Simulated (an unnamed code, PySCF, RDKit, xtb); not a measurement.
# Si2HO+: from the formula to a structure

Task: start from the formula Si2HO+ (charge +1), draw up candidate structures, narrow them down in stages, and characterise the one that lies lowest at 200 K.

The funnel: GFN2-xTB relaxations, single points with a density functional, relaxations at r2SCAN-D4/def2-TZVP, harmonic vibrations, and a last energy at a higher level. All values are calculated.

7 further runs of the same task are left out: 7 set aside as unsound or not needed.

### 1 Candidates

A program enumerates the bonding patterns with one Lewis structure each (two rings at most, one unusual centre or charged pair), with their diastereomers. O–O, O–halogen and N–halogen bonds and N–N–N chains are not drawn. That gives 3 candidates.

| label | SMILES | spin |
| --- | --- | --- |
| c354 | O[Si]#[Si+] | singlet |
| c526 | O1[Si+]=[SiH]1 | singlet |
| c555 | O=[Si]=[SiH+] | singlet |

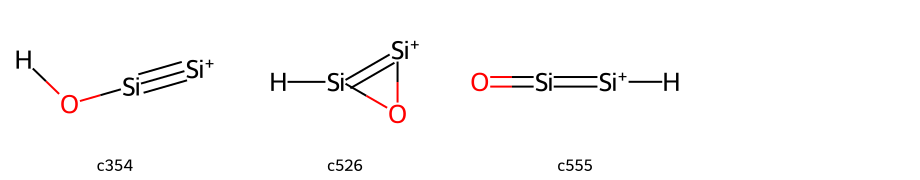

Structural formulas of the candidates.

Candidates are built by distance geometry, with a force field where one applies, in up to four conformers (letters a to d). 6 starts with atoms placed at random are added, to find patterns that the rules miss.

### 2 Cheap relaxation of all starts

All 9 starts are relaxed the same way. One of them, c876 (atoms placed at random), in full:

The input, start.xyz:

```xyz
4
c876
O      0.987410    -0.777840    -1.097060
Si    -0.933690    -0.136180    -0.693050
Si    -0.076540     0.106930     1.606530
H      0.135050    -1.086310     0.992180
```

Run with:

```bash
xtb start.xyz --gfn 2 --opt --chrg 1
```

The log of the run, cut to the lines that bear on the results:

```text
* xtb version 6.7.1
[...]
          :  # basis functions                  25          :
[...]
          :  # electrons                        14          :
[...]
          :  Hamiltonian                  GFN2-xTB          :
[...]
          :  net charge                          1          :
          :  unpaired electrons                  0          :
[...]
   *** convergence criteria satisfied after 20 iterations ***
[...]
   *** GEOMETRY OPTIMIZATION CONVERGED AFTER 30 ITERATIONS ***
[...]
   *** convergence criteria satisfied after 3 iterations ***
[...]
         ::                     SUMMARY                     ::
         :::::::::::::::::::::::::::::::::::::::::::::::::::::
         :: total energy              -7.610484220279 Eh    ::
         :: gradient norm              0.000074042673 Eh/a0 ::
         :: HOMO-LUMO gap              1.996540662750 eV    ::
         ::.................................................::
         :: SCC energy                -7.665288560405 Eh    ::
         :: -> isotropic ES            0.122411530903 Eh    ::
         :: -> anisotropic ES         -0.006289436466 Eh    ::
         :: -> anisotropic XC         -0.040713983345 Eh    ::
         :: -> dispersion             -0.001922983883 Eh    ::
         :: repulsion energy           0.054804340126 Eh    ::
         :: add. restraining           0.000000000000 Eh    ::
         :: total charge               1.000000000000 e     ::
         :::::::::::::::::::::::::::::::::::::::::::::::::::::
[...]
         7        2.0000           -0.5988445             -16.2954 (HOMO)
         8                         -0.5254729             -14.2988 (LUMO)
[...]
     #   Z          covCN         q      C6AA      α(0)
     1   8          0.771    -0.127    16.946     5.517
     2  14          1.718     0.525   178.891    28.430
     3  14          1.850     0.539   177.789    28.336
     4   1          0.903     0.063     2.173     2.306
[...]
     #   Z sym  total        # sym  WBO       # sym  WBO       # sym  WBO
 ---------------------------------------------------------------------------
     1   8      2.611 --     2      2.481     3      0.124
     2  14      3.797 --     1      2.481     3      1.229
     3  14      2.255 --     2      1.229     4      0.902     1      0.124
     4   1      0.996 --     3      0.902
 ---------------------------------------------------------------------------
[...]
molecular dipole:
                 x           y           z       tot (Debye)
 q only:       -0.087      -0.284       1.712
   full:       -0.265      -0.258       2.683       6.883
molecular quadrupole (traceless):
[...]
          | TOTAL ENERGY               -7.610484220279 Eh   |
          | GRADIENT NORM               0.000074042673 Eh/α |
          | HOMO-LUMO GAP               1.996540662750 eV   |
           -------------------------------------------------
[...]
```

### 3 Distinct minima at GFN2-xTB

9 of the 9 relaxations converged; 4 ended on a minimum already found. 5 distinct structures remain:

| label | start | SMILES after | spin | energy (kcal/mol) |
| --- | --- | --- | --- | --- |
| c664 | random | [Si][O][SiH] ‡ | singlet | 0.0 |
| c401 | random and drawn | [O][Si][SiH] ‡ | singlet | 12.9 |
| c526a | drawn | [O]1[Si][SiH]1 ‡ | singlet | 13.8 |
| c354a | drawn | O[Si]#[Si+] | singlet | 20.0 |
| c266 | random | [OH]1[Si][Si]1 ‡ | singlet | 28.2 |

‡ marks the bonded skeleton alone, with all bonds drawn single: no Lewis structure was assigned that passes a check against the bond lengths.

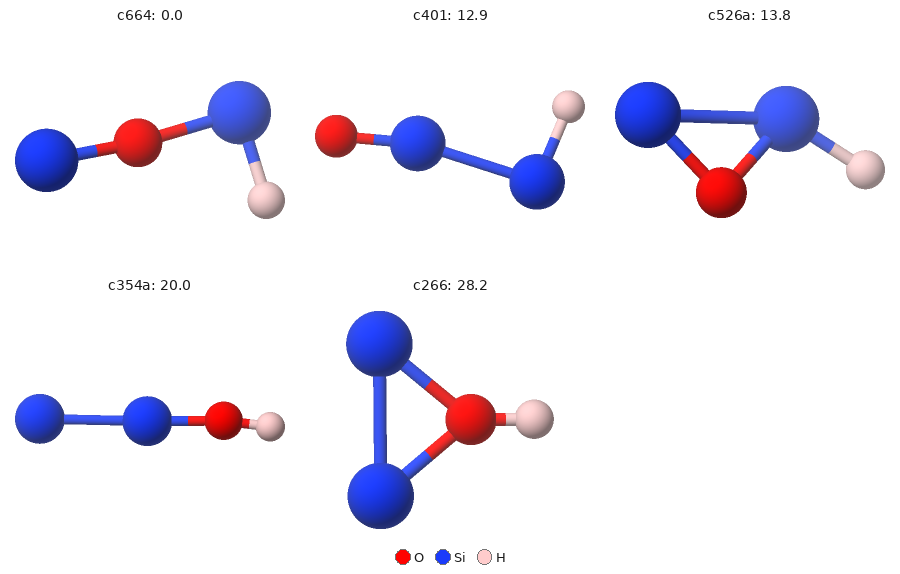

The 5 lowest minima that did not fall apart, with their GFN2-xTB energies in kcal/mol.

### 4 Screening with a density functional

A choice of the minima (the low ones first, few conformers of a pattern, up to a cap) and the lowest that fell apart get a single point at r2SCAN-D4/def2-SVP on the tight-binding geometry, and one at HF/STO-3G for comparison. The lowest singlets are also tried as triplets at the same geometry (label ending in t). The first, c664:

The input, input.yaml:

```yaml
basis:
  gaussian:
    orbitals: def2-SVP
crystal:
  periodic: [false, false, false]
  atoms:
    - {symbol: O, position_ang: [-0.425316, -0.333599, -0.244873]}
    - {symbol: Si, position_ang: [0.393116, 0.845645, 0.773055]}
    - {symbol: Si, position_ang: [-1.255239, -1.271979, -1.142842]}
    - {symbol: H, position_ang: [1.538049, -0.081836, 0.887541]}
total_charge: 1
magnetization:
  spin_polarized: false
hamiltonian:
  xc: {name: r2SCAN}
  dispersion: d4
scf:
  lower_state_search: "off"
output: {orbitals: {seedname: orbitals}}
```

Run with:

```bash
dft run input.yaml --threads 2 --pin off --max-ram 4350MiB --events-out events.jsonl --progress --plain --runs-dir runs
```

The log of the run, cut to the lines that bear on the results:

```text
Warning: RAYON_NUM_THREADS=2 ignored (pool sized by the plan → 2); use --threads N
Functional definition: r2SCAN
  name "r2SCAN"
[...]
593 factors; their error is unknown
[...]
mean field -17800.96216910 eV, -654.1732937888 hartree, gradient 2.2e-6 eV, S^2 0.000000; 0 other end points of the search recorded, 0 dependent functions left out
reference -17800.96217825 eV, -654.1732941253 hartree; 18, 18 occupied and 37, 37 virtual orbitals, 593 factors
Total energy: -17800.98071403 eV, -654.1739753024 hartree
Checks for a lower state left out: stability, starts, cluster_reference, orbital_swaps, neighbouring_geometries, increment
```

Run time: 0.88 s. Hardware: 2 threads of Arm Neoverse V2, shared host.

Relative energies in kcal/mol, each column from its lowest structure that stays in one piece:

| label | SMILES | spin | GFN2-xTB | HF/STO-3G | r2SCAN-D4/def2-SVP |
| --- | --- | --- | --- | --- | --- |
| c664 | [Si][O][SiH] ‡ | singlet | 0.0 | 0.0 | 0.0 |
| c526a | [O]1[Si][SiH]1 ‡ | singlet | 13.8 | 33.6 | 11.9 |
| c664t | [Si][O][SiH] ‡ | triplet | – | – | 28.9 |
| c526at | [O]1[Si][SiH]1 ‡ | triplet | – | – | 55.4 |
| c401 | [O][Si][SiH] ‡ | singlet | 12.9 | 80.4 | 58.4 |
| c354a | O[Si]#[Si+] | singlet | 20.0 | 120.6 | 58.6 |
| c401t | [O][Si][SiH] ‡ | triplet | – | – | 73.6 |

‡ marks the bonded skeleton alone, with all bonds drawn single: no Lewis structure was assigned that passes a check against the bond lengths.

### 5 Third filter: density-functional geometries

3 candidates are relaxed at r2SCAN-D4/def2-TZVP (chosen among the lowest in one piece, with other spins of them). The first, c664:

The input, input.yaml:

```yaml
crystal:
  periodic: [false, false, false]
  atoms:
    - {symbol: O, position_ang: [-0.425316, -0.333599, -0.244873]}
    - {symbol: Si, position_ang: [0.393116, 0.845645, 0.773055]}
    - {symbol: Si, position_ang: [-1.255239, -1.271979, -1.142842]}
    - {symbol: H, position_ang: [1.538049, -0.081836, 0.887541]}
basis:
  gaussian:
    orbitals: def2-TZVP
scf:
  lower_state_search: off
hamiltonian:
  xc: r2scan
  dispersion: d4
total_charge: 1
relax:
  f_tol: 0.003
```

Run with:

```bash
dft run input.yaml --threads 2 --pin off --max-ram 4350MiB --events-out events.jsonl --progress --plain --runs-dir runs
```

The log of the run, cut to the lines that bear on the results:

```text
Warning: RAYON_NUM_THREADS=2 ignored (pool sized by the plan → 2); use --threads N
[...]
[... 2 set-up lines as earlier in the session ...]
[...]
699 factors; their error is unknown
[...]
mean field -17809.08381168 eV, -654.4717586486 hartree, gradient 6.6e-6 eV, S^2 0.000000; 0 other end points of the search recorded, 0 dependent functions left out
[...]
reference -17809.08382255 eV, -654.4717590481 hartree; 18, 18 occupied and 93, 93 virtual orbitals, 699 factors
relax step   1: F+E_penalty+E_count = -17809.10234745 eV  Δ(F+E_penalty+E_count) = +0.000e0 eV  max|allowed force component| = 5.817e-1 eV/Å  Δτ_max = 0.0000 Å  (17 SCF iters, accepted)
[...]
relax step   6: F+E_penalty+E_count = -17809.12899634 eV  Δ(F+E_penalty+E_count) = -1.677e-4 eV  max|allowed force component| = 3.070e-2 eV/Å  Δτ_max = 0.0109 Å  (21 SCF iters, accepted)
[...]
relax step   7: F+E_penalty+E_count = -17809.12907296 eV  Δ(F+E_penalty+E_count) = -7.661e-5 eV  max|allowed force component| = 6.148e-4 eV/Å  Δτ_max = 0.0026 Å  (22 SCF iters, accepted)
Total energy: -17809.12908392 eV, -654.4734223727 hartree
Atom 0 at    -0.418219    -0.360977    -0.253931 Å, force     0.000245    -0.000088     0.000206 eV/Å
Atom 1 at     0.379937     0.840836     0.763455 Å, force     0.000419     0.000136     0.000235 eV/Å
Atom 2 at    -1.303809    -1.265962    -1.165254 Å, force    -0.000049    -0.000120    -0.000153 eV/Å
Atom 3 at     1.592701    -0.055666     0.928611 Å, force    -0.000615     0.000073    -0.000288 eV/Å
Dipole moment:    -0.288138    -0.379154    -0.339464 e Å
Checks for a lower state left out: stability, starts, cluster_reference, orbital_swaps, neighbouring_geometries, increment
```

It took 9.9 s on 2 threads of Arm Neoverse V2, shared host.

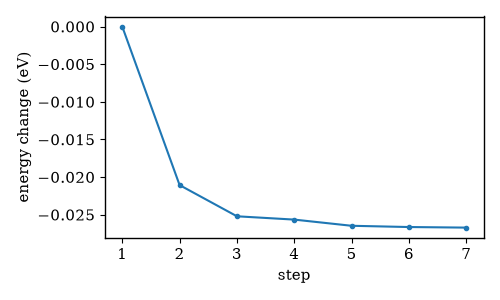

Energy along the run, all evaluated steps.

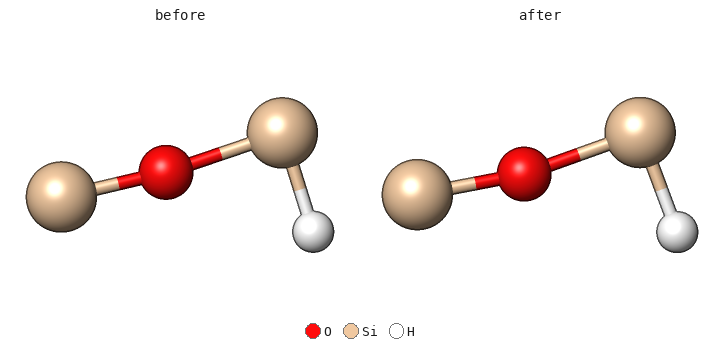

Before and after, at one scale.

After the run. Bond lengths: O1–Si2 1.765 Å, O1–Si3 1.560 Å, Si2–H4 1.517 Å. Angles: Si2–O1–Si3 171.2°, O1–Si2–H4 91.3°.

### 6 After refinement

| label | spin | r2SCAN-D4/def2-SVP (kcal/mol) | r2SCAN-D4/def2-TZVP, relaxed (kcal/mol) | time |
| --- | --- | --- | --- | --- |
| c664 | singlet | 0.0 | 0.0 | 9.9 s |
| c526a | singlet | 11.9 | 7.7 | 9.6 s |
| c664t | triplet | 28.9 | 21.7 | 40 s |

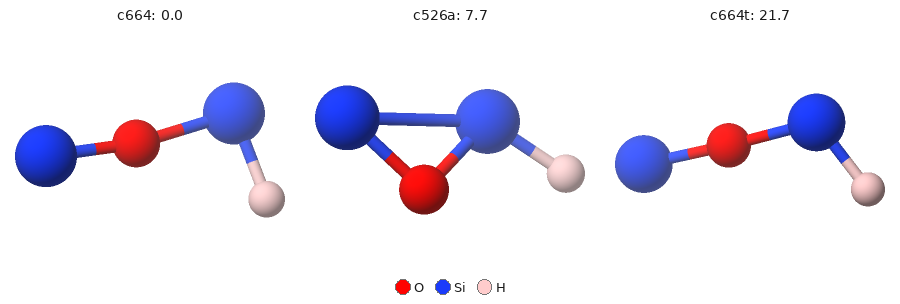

The relaxed structures, with energies at r2SCAN-D4/def2-TZVP in kcal/mol.

### 7 Vibrations and thermal terms

The lowest few in one piece go on as finalists. Harmonic vibrations at r2SCAN-D4/def2-TZVP test each finalist and give the zero-point energy and the thermal terms. The first, c664:

The input, input.yaml:

```yaml
crystal:
  periodic: [false, false, false]
  atoms:
    - {symbol: O, position_ang: [-0.418219, -0.360977, -0.253931]}
    - {symbol: Si, position_ang: [0.379937, 0.840836, 0.763455]}
    - {symbol: Si, position_ang: [-1.303809, -1.265962, -1.165254]}
    - {symbol: H, position_ang: [1.592701, -0.055666, 0.928611]}
basis:
  gaussian:
    orbitals: def2-TZVP
scf:
  lower_state_search: "off"
hamiltonian:
  xc: r2scan
  dispersion: d4
total_charge: 1
phonons: {}
```

Run with:

```bash
dft run input.yaml --threads 2 --pin off --max-ram 4350MiB --events-out events.jsonl --progress --plain --runs-dir runs
```

The log of the run, cut to the lines that bear on the results:

```text
Warning: RAYON_NUM_THREADS=2 ignored (pool sized by the plan → 2); use --threads N
[... 2 set-up lines as earlier in the session ...]
[...]
699 factors; their error is unknown
[...]
mean field -17809.11061354 eV, -654.4727435987 hartree, gradient 3.0e-6 eV, S^2 0.000000; 0 other end points of the search recorded, 0 dependent functions left out
[...]
reference -17809.11062450 eV, -654.4727440016 hartree; 18, 18 occupied and 93, 93 virtual orbitals, 699 factors
[...]
699 factors; their error is unknown
mean field -17809.11055809 eV, -654.4727415612 hartree, gradient 3.0e-6 eV, S^2 0.000000; 0 other end points of the search recorded, 0 dependent functions left out
[...]
reference -17809.11056906 eV, -654.4727419641 hartree; 18, 18 occupied and 93, 93 virtual orbitals, 699 factors
[...]
699 factors; their error is unknown
[...]
699 factors; their error is unknown
mean field -17809.11061049 eV, -654.4727434868 hartree, gradient 1.1e-6 eV, S^2 0.000000; 0 other end points of the search recorded, 0 dependent functions left out
[...]
reference -17809.11062145 eV, -654.4727438897 hartree; 18, 18 occupied and 93, 93 virtual orbitals, 699 factors
Total energy: -17809.12908212 eV, -654.4734223066 hartree
Atom 0 at    -0.418219    -0.360977    -0.253931 Å, force     0.000344    -0.000067     0.000267 eV/Å
Atom 1 at     0.379937     0.840836     0.763455 Å, force     0.000343     0.000105     0.000181 eV/Å
Atom 2 at    -1.303809    -1.265962    -1.165254 Å, force    -0.000095    -0.000107    -0.000170 eV/Å
Atom 3 at     1.592701    -0.055666     0.928611 Å, force    -0.000592     0.000069    -0.000278 eV/Å
Dipole moment:    -0.288139    -0.379155    -0.339465 e Å
Vibrations: 158.08 191.24 460.45 842.32 1108.07 2074.48 cm⁻¹, zero-point energy 0.299710 eV
Checks for a lower state left out: stability, starts, cluster_reference, orbital_swaps, neighbouring_geometries, increment
```

Run time: 30 s. Hardware: 2 threads of Arm Neoverse V2, shared host.

### 8 Thermal terms of the finalists

At 200 K and 1 atm, ideal gas, rigid rotor and harmonic oscillator:

| label | SMILES | spin | point group | lowest mode (cm⁻¹) | zero-point (kcal/mol) | G − E (kcal/mol) |
| --- | --- | --- | --- | --- | --- | --- |
| c664 | [Si][O][SiH] ‡ | singlet | Cs | 158 | 6.9 | -3.4 |
| c526a | [O]1[Si][SiH]1 ‡ | singlet | Cs | 283 | 7.3 | -3.0 |
| c664t | [Si][O][SiH] ‡ | triplet | Cs | 174 | 6.8 | -3.9 |

‡ marks the bonded skeleton alone, with all bonds drawn single: no Lewis structure was assigned that passes a check against the bond lengths.

### 9 Energies at the top level

Single points at CCSD(T)/def2-TZVPP on the refined geometries decide the order.

c664, CCSD(T)/def2-TZVPP:

input.yaml, as its differences from that of step 7:

```diff
@@ -9,9 +9,6 @@
   gaussian:
-    orbitals: def2-TZVP
-scf:
-  lower_state_search: "off"
-hamiltonian:
-  xc: r2scan
-  dispersion: d4
+    orbitals: def2-TZVPP
 total_charge: 1
-phonons: {}
+correlation:
+  method: ccsd_t
+  frozen_orbitals: {O: 1, Si: 5, H: 0}
```

Run with:

```bash
dft run input.yaml --threads 2 --pin off --max-ram 4350MiB --events-out events.jsonl --progress --plain --runs-dir runs
```

The log of the run, cut to the lines that bear on the results:

```text
Warning: RAYON_NUM_THREADS=2 ignored (pool sized by the plan → 2); use --threads N
Functional definition: HF
  name "HF"
[...]
774 factors; integrals over basis functions are off by at most 8.7e-4 eV
[...]
mean field -17772.19816272 eV, -653.1162360512 hartree, gradient 2.5e-6 eV, S^2 0.000000; 0 other end points of the search recorded, 0 dependent functions left out; unrestricted orbitals would lower it
11 core orbitals not correlated: weight in the atoms' cores, before any rotation towards them, 1.000 or more for the frozen orbitals, at most 0.000 for the correlated occupied ones
reference -17772.19816272 eV, -653.1162360512 hartree; 7, 7 occupied and 111, 111 virtual orbitals, 774 factors
second order -10.84073412 eV of doubles, -0.00000000 eV of singles
cycle   1  -11.02407520 eV  change   -1.8e-1 eV  update   1.1e-1
[...]
cycle  11  -11.58309951 eV  change    1.2e-5 eV  update   1.3e-5
perturbative correction -0.48050108 eV, -0.0176580889 hartree
Total energy: -17784.26176331 eV, -653.5595651960 hartree
```

Wall time 5.4 s (2 threads of Arm Neoverse V2, shared host); peak memory 0.55 GiB.

### 10 c526a at CCSD(T)/def2-TZVPP

The input, input.yaml:

```yaml
basis:
  gaussian:
    orbitals: def2-TZVPP
crystal:
  periodic: [false, false, false]
  atoms:
    - {symbol: O, position_ang: [-3.803010, 0.958287, 1.011759]}
    - {symbol: Si, position_ang: [-3.816953, 2.054211, -0.225158]}
    - {symbol: Si, position_ang: [-2.321466, 0.314758, 0.481293]}
    - {symbol: H, position_ang: [-2.064164, -0.760378, 1.486984]}
total_charge: 1
correlation:
  method: ccsd_t
  frozen_orbitals: {O: 1, Si: 5, H: 0}
```

Run with:

```bash
dft run input.yaml --threads 2 --pin off --max-ram 4350MiB --events-out events.jsonl --progress --plain --runs-dir runs
```

The log of the run, cut to the lines that bear on the results:

```text
Warning: RAYON_NUM_THREADS=2 ignored (pool sized by the plan → 2); use --threads N
[... 2 set-up lines as earlier in the session ...]
[...]
774 factors; integrals over basis functions are off by at most 9.4e-4 eV
[...]
mean field -17771.30053101 eV, -653.0832486945 hartree, gradient 2.4e-6 eV, S^2 0.000000; 1 other end points of the search recorded, 0 dependent functions left out
11 core orbitals not correlated: weight in the atoms' cores, before any rotation towards them, 1.000 or more for the frozen orbitals, at most 0.000 for the correlated occupied ones
reference -17771.30053101 eV, -653.0832486945 hartree; 7, 7 occupied and 111, 111 virtual orbitals, 774 factors
second order -11.20000781 eV of doubles, -0.00000000 eV of singles
cycle   1  -11.27268877 eV  change   -7.3e-2 eV  update   1.1e-1
[...]
cycle  11  -11.81309256 eV  change   -5.4e-6 eV  update   1.4e-5
perturbative correction -0.56443354 eV, -0.0207425502 hartree
Total energy: -17783.67805712 eV, -653.5381143891 hartree
```

Wall time 5.7 s (2 threads of Arm Neoverse V2, shared host); peak memory 0.55 GiB.

For c664 the log finds that unrestricted Hartree-Fock orbitals lie lower, a sign to watch the closed-shell reference there.

### 11 The ranking

Energies in kcal/mol from c664; G adds the thermal terms to the CCSD(T)/def2-TZVPP energy. The columns left of the relaxed level are at the tight-binding geometries.

| label | SMILES | spin | r2SCAN-D4/def2-SVP | r2SCAN-D4/def2-TZVP | HF/def2-TZVPP | MP2/def2-TZVPP | CCSD(T)/def2-TZVPP | G | share at equilibrium | T1 |
| --- | --- | --- | --- | --- | --- | --- | --- | --- | --- | --- |
| c664 | [Si][O][SiH] ‡ | singlet | 0.0 | 0.0 | 0.0 | 0.0 | 0.0 | 0.0 | 100.0 % | 0.020 |
| c526a | [O]1[Si][SiH]1 ‡ | singlet | 11.9 | 7.7 | 20.7 | 12.4 | 13.5 | 13.8 | < 0.1 % | 0.019 |
| c664t | [Si][O][SiH] ‡ | triplet | 28.9 | 21.7 | 21.5 | 35.4 | 37.5 | 37.0 | < 0.1 % | 0.036 |

‡ marks the bonded skeleton alone, with all bonds drawn single: no Lewis structure was assigned that passes a check against the bond lengths.

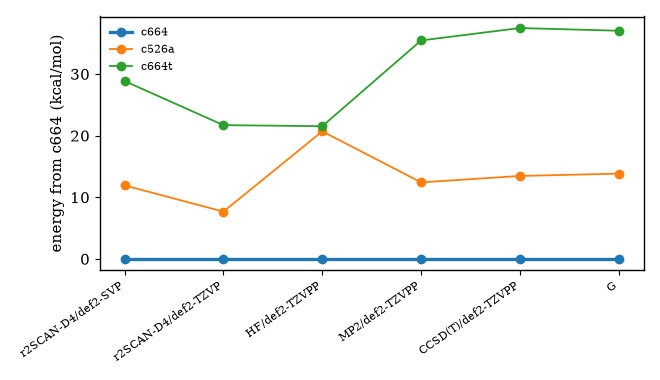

The finalists at each level, measured from c664.

Lowest found: c664, `[Si][O][SiH]` ‡, a singlet of point group Cs. Bond lengths: O1–Si2 1.765 Å, O1–Si3 1.560 Å, Si2–H4 1.517 Å. Angles: Si2–O1–Si3 171.2°, O1–Si2–H4 91.3°.

```xyz
4

O    -0.4182   -0.3610   -0.2539
Si    0.3799    0.8408    0.7635
Si   -1.3038   -1.2660   -1.1653
H     1.5927   -0.0557    0.9286
```

‡ marks the bonded skeleton alone, with all bonds drawn single: no Lewis structure was assigned that passes a check against the bond lengths.

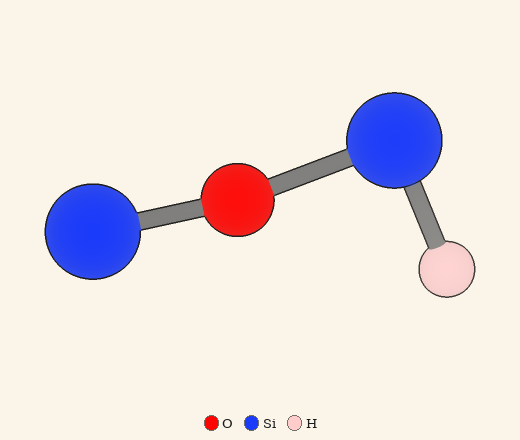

The lowest structure found, seen from a chosen angle (oxygen red, silicon blue, hydrogen pink).

### 12 Density, orbitals and dipole (PBE0/def2-TZVPD)

The input, input.yaml:

```yaml
crystal:
  periodic: [false, false, false]
  atoms:
    - symbol: O
      position_ang: [-0.418219, -0.360977, -0.253931]
    - symbol: Si
      position_ang: [0.379937, 0.840836, 0.763455]
    - symbol: Si
      position_ang: [-1.303809, -1.265962, -1.165254]
    - symbol: H
      position_ang: [1.592701, -0.055666, 0.928611]
basis:
  gaussian: {orbitals: def2-TZVPD}
total_charge: 1
output: {forces: true, orbitals: {seedname: orbitals}}
hamiltonian: {xc: pbe0}
```

Run with:

```bash
dft run input.yaml --threads 2 --pin off --max-ram 4350MiB --events-out events.jsonl --progress --plain --runs-dir runs
```

The log of the run, cut to the lines that bear on the results:

```text
Warning: RAYON_NUM_THREADS=2 ignored (pool sized by the plan → 2); use --threads N
Functional definition: PBE0
  name "PBE0"
[...]
827 factors; their error is unknown
[...]
mean field -17802.90076151 eV, -654.2445357460 hartree, gradient 6.1e-5 eV, S^2 0.000000; 0 other end points of the search recorded, 0 dependent functions left out
[...]
reference -17802.90078941 eV, -654.2445367714 hartree; 18, 18 occupied and 117, 117 virtual orbitals, 827 factors
Total energy: -17802.90078941 eV, -654.2445367714 hartree
Atom 0 at    -0.418219    -0.360977    -0.253931 Å, force    -0.254830    -0.260807    -0.262326 eV/Å
Atom 1 at     0.379937     0.840836     0.763455 Å, force     0.050061     0.078070     0.065127 eV/Å
Atom 2 at    -1.303809    -1.265962    -1.165254 Å, force     0.196368     0.188076     0.195623 eV/Å
Atom 3 at     1.592701    -0.055666     0.928611 Å, force     0.008401    -0.005339     0.001577 eV/Å
Dipole moment:    -0.323930    -0.417262    -0.377076 e Å
```

Run time: 1.9 s. Hardware: 2 threads of Arm Neoverse V2, shared host.

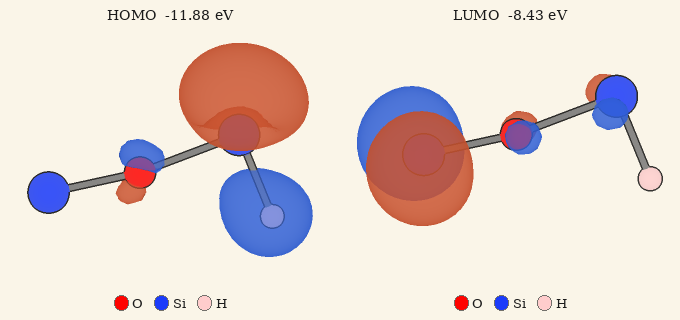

Frontier orbitals of this run, surfaces at ±0.2 Å^-3/2.

(Part 1 of 2 ends here.)
